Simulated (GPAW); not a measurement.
# Eigenchannels: Si chain with a Li atom on top of one atom

The transmission of a Si chain with a Li atom on top of one atom is taken apart here into eigenchannels, independent ways through the junction (PBE in GPAW, DZP basis). They are numbered by size at each energy, so that one number can stand for different waves at different energies. The atoms stand where they were built, without relaxation. Both spins are treated alike.

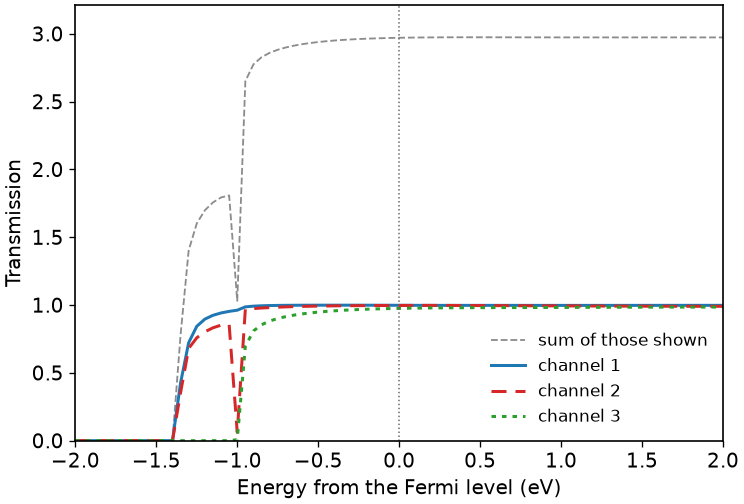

At the Fermi level channel 1, channel 2 and channel 3 pass 1.00, 1.00 and 0.98 of an electron wave for each spin. The leads are straight, evenly spaced chains, which a free chain of such atoms needn't be.

Values given without a source come from calculations.

The run (GPAW, transmission, PBE, LCAO, LiSi11, 12 atoms, k-mesh 1×1×3, basis dzp, transverse mesh 1×1) took 26 s on 1 thread of Arm Neoverse V2, shared host.
